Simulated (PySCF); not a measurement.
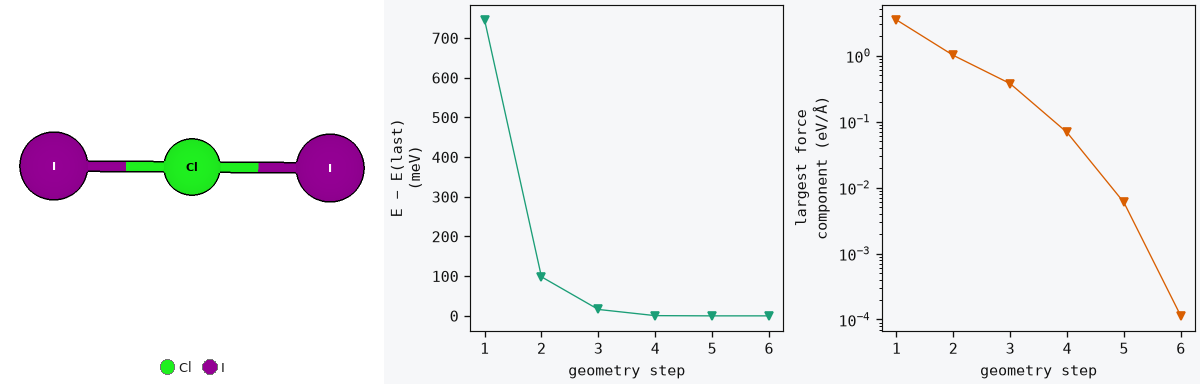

Beside the plot: the molecule at the start.

History of a geometry optimisation. The start has point group D∞h, which is kept. A held symmetry can leave a saddle point.

ClI2 molecule, multiplicity 2; UKS-based PBE0, Cl def2-SVP, I def2-SVP with ECP28; non-relativistic Hamiltonian with scalar-relativistic core potentials; density fitting in PySCF.

How did it end, and what did it gain?

The optimisation met its thresholds at geometry 6, counting the start as the first. The energy fell by about 750 meV from the first step to the last. The largest force component goes from about 3.5 eV/Å at the start to 1.1 × 10⁻⁴ eV/Å at the end.

Run time: the PySCF run behind this (3 atoms in its input) took 8 s of wall time on 4 threads (processor not recorded).
